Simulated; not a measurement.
**SiNH4O (charge +1): single-point calculation**

The run: single-point calculation of SiNH4O, charge +1. Method and program: wB97M-V/6-311+G**, RKS.

The geometry is that of the parent species in another charge or spin state. The geometry comes from this level: PBE0-D4/def2-TZVP.

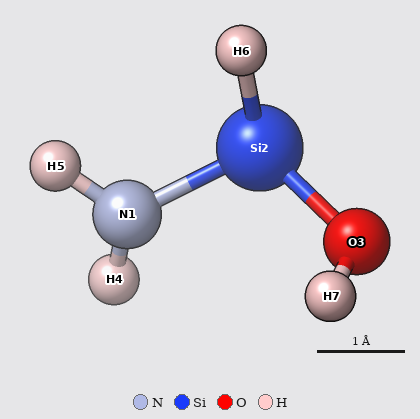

Fig. 1: The structure (ball-and-stick view, seen at a tilt; atoms are numbered from 1 in the order of the input). Bond lengths as drawn: H–N 1.01 Å, H–O 0.96 Å, H–Si 1.50 Å, N–Si 1.72 Å and O–Si 1.65 Å.

**The input**
```yaml
crystal:
  periodic: [false, false, false]
  atoms:
    - {symbol: N, position_ang: [-0.694900, 0.548300, -0.575200]}
    - {symbol: Si, position_ang: [0.293100, 0.159000, 0.781300]}
    - {symbol: O, position_ang: [1.622900, -0.672400, 0.270300]}
    - {symbol: H, position_ang: [-0.355900, 1.168100, -1.294800]}
    - {symbol: H, position_ang: [-1.685800, 0.673200, -0.432900]}
    - {symbol: H, position_ang: [-0.599100, -0.661900, 1.664700]}
    - {symbol: H, position_ang: [1.480900, -1.282400, -0.459000]}
basis:
  gaussian:
    orbitals: 6-311+G_st__st_-spherical.json
hamiltonian:
  xc: {name: wB97M-V}
output: {orbitals: {seedname: orbitals}}
accuracy: high
total_charge: 1
```

Launch command:
```bash
dft run job.yaml --threads 1 --pin off --max-ram 3480MiB --events-out events.jsonl --progress --plain --runs-dir runs
```

**What the program printed**
```
Functional definition: wB97M-V
  name "wB97M-V"
  parameter omega = 0.3/bohr
  parameter cx = 0.15
  parameter cx01 = 1.007
  parameter cx10 = 0.259
  parameter css00 = 0.443
  parameter css04 = -1.437
  parameter css10 = -4.535
  parameter css20 = -3.390
  parameter css43 = 4.278
  parameter cos00 = 1.000
  parameter cos10 = 1.358
  parameter cos20 = 2.924
  parameter cos21 = -8.812
  parameter cos60 = -1.390
  parameter cos61 = 9.142
  parameter b = 6.0
  parameter c = 0.01
  gx(w, u) = 1 - cx + cx01*u + cx10*w
  gss(w, u) = css00 + css04*u^4 + css10*w + css20*w^2 + css43*w^4*u^3
  gos(w, u) = cos00 + cos10*w + (cos20 + cos21*u)*w^2 + (cos60 + cos61*u)*w^6
  exchange = spin_sum(e_x_unif_sr(omega)*gx(b97_w, b97_u_x)) + cx*exact_x_sr(omega) + exact_x_lr(omega)
  correlation = spin_sum(e_c_pw_mod_same_spin*gss(b97_w, b97_u_same))
      + integral(e_c_pw_mod_opposite_spin*gos(b97_w_opposite, b97_u_opposite)) + vv10(b, c)
1830 factors; integrals over basis functions are off by at most 4.2e-9 eV
382 factors; integrals over basis functions are off by at most 2.0e-9 eV
mean field evaluation 1: about -11454.8245 eV, gradient 1.0e2 eV
mean field evaluation 2: about -11443.7077 eV, gradient 1.2e2 eV
mean field evaluation 4: about -11471.9333 eV, gradient 4.5e0 eV
mean field evaluation 8: about -11471.9679 eV, gradient 3.9e-1 eV
mean field evaluation 16: about -11471.9685 eV, gradient 1.7e-4 eV
mean field -11471.96854321 eV, -421.5870679835 hartree, gradient 9.3e-8 eV, S^2 0.000000; 0 other end points of the search recorded, 0 dependent functions left out
reference -11471.96855042 eV, -421.5870682485 hartree; 16, 16 occupied and 82, 82 virtual orbitals, 1830 factors
Total energy: -11471.96855042 eV, -421.5870682485 hartree
```

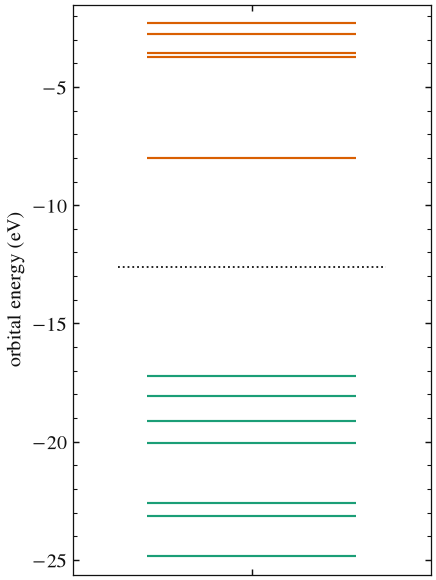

Fig. 2: Orbital energies near the frontier; the dotted line parts filled from empty levels, and levels within 0.02 eV of each other stand side by side. Highest filled −17.22 eV, lowest empty −8.02 eV, 9.20 eV apart.

**Summary**

```tsv
quantity	value
outcome	converged
total energy	−421.587068 hartree
basis functions	98
SCF solution under orbital rotations	stable
HOMO	−17.22 eV
LUMO	−8.02 eV
hardware	1 thread of Intel Xeon (Granite Rapids), 192 GiB of memory available, shared host
wall time	19 s
peak memory	0.52 GiB
```
